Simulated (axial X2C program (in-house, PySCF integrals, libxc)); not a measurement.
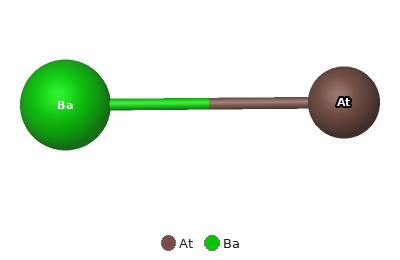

Figure 1. The molecule at the reference distance of 3.105 Å.

**Run report: AtBa⁺, relativistic diatomic calculation**

- system: AtBa⁺, single determinant with Ω = 0.
- method: HF, two-component X2C with atomic mean-field Coulomb and Gaunt terms, At dyall-v2z, Ba dyall-v2z (cores contracted) (axial X2C program (in-house, PySCF integrals, libxc))

**Input file**
```
{"zs": [85, 56], "q": 1, "bas": ["dyall-v2z", "dyall-v2z"], "levels": ["PBE0", "HF", "PBE", "TPSS"], "cc": false, "r0": 3.43, "npts": 10, "nst": 2, "ntry": 6}
```

The line is the task of a batch: nuclear charges, charge, bases, the levels to run, a first guess of the distance and further settings. This report covers HF with spin-orbit coupling. The log is that of the reference distance 3.105 Å.

Launched within a batch (the task file carries these settings):
```bash
python <driver script> task.json out
```

**Log**
```
two-component X2C + atomic mean field  HF
basis functions 217  fitting functions 1206  grid points 5805
iter        total energy     max residual
   1     -31006.590163471     9.06e-01
   2     -31006.636308006     8.63e-03
   3     -31006.637275260     5.23e-03
   4     -31006.637479916     1.37e-03
   5     -31006.637508188     2.08e-04
   6     -31006.637512481     1.13e-04
   7     -31006.637513695     3.94e-05
   8     -31006.637513871     1.21e-05
   9     -31006.637513891     4.02e-06
  10     -31006.637513894     8.98e-07
  11     -31006.637513895     3.09e-07
converged
one-electron -43901.00193273  Coulomb 12723.09407753  exact exchange -611.73247179  xc functional 0.00000000  nuclear repulsion 811.23462930  atomic mean-field constant -28.23181620
```

**The points of the curve**

| R (Å) | E (hartree) | dipole (D; origin at the first atom, positive when the second is positive) | highest filled (eV) | lowest empty (eV) |
| --- | --- | --- | --- | --- |
| 2.701 | −31006.592510 | 17.36 | −12.37 | −4.12 |
| 2.826 | −31006.616508 | 18.57 | −12.04 | −4.20 |
| 2.919 | −31006.627579 | 19.47 | −11.81 | −4.27 |
| 3.012 | −31006.634236 | 20.36 | −11.59 | −4.34 |
| 3.105 | −31006.637514 | 21.24 | −11.39 | −4.41 |
| 3.214 | −31006.638118 | 22.27 | −11.17 | −4.49 |
| 3.322 | −31006.636174 | 23.27 | −10.96 | −4.58 |
| 3.462 | −31006.631081 | 24.54 | −10.72 | −4.68 |
| 3.633 | −31006.622359 | 26.04 | −10.46 | −4.80 |
| 3.881 | −31006.607265 | 28.09 | −10.17 | −4.96 |

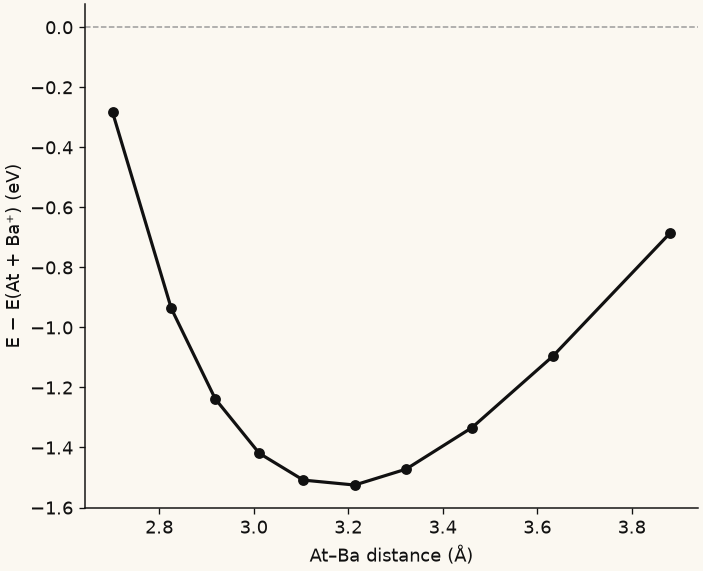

Figure 2. Energy at 10 bond lengths, for one set of occupations held fixed; the line joins the points. A polynomial of degree 6 through 9 points gives rₑ = 3.181 Å, ωₑ = 145.0 cm⁻¹, ωₑxₑ = 0.18 cm⁻¹ and Bₑ = 0.02002 cm⁻¹. The minimum lies 1.53 eV below At + Ba⁺, each computed as one determinant at the same level.

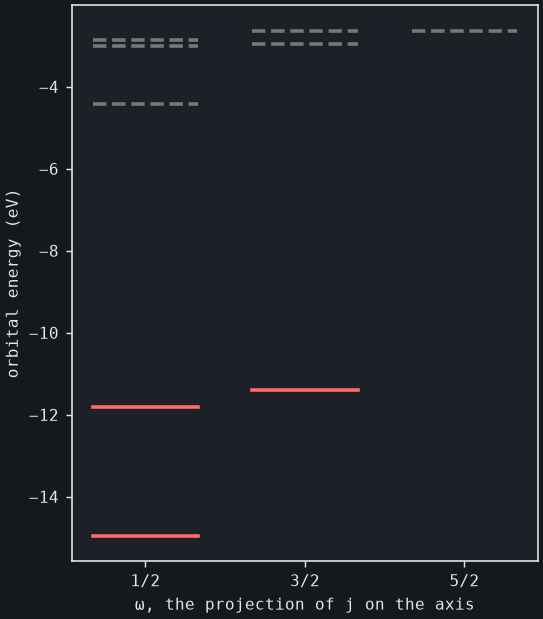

Figure 3. Orbital energies near the frontier at 3.10 Å, filled (solid) and empty (dashed); the Kramers partners at −ω are degenerate and not drawn. The highest filled spinor (3/2; 87 % At p, 10 % Ba d) lies at −11.39 eV, the lowest empty one (1/2; 80 % Ba s, 14 % Ba p) at −4.41 eV.

**Summary**

| quantity | value |
| --- | --- |
| outcome | converged |
| bond length rₑ | 3.181 Å |
| ωₑ | 145.0 cm⁻¹ |
| energy at the minimum | −31006.63824 hartree |
| depth below the fragments | 1.53 eV |
| hardware | 1 CPU thread, shared host |
| wall time | 9.4 s |

**Remarks**

Hartree–Fock lacks correlation, so it usually binds too weakly.
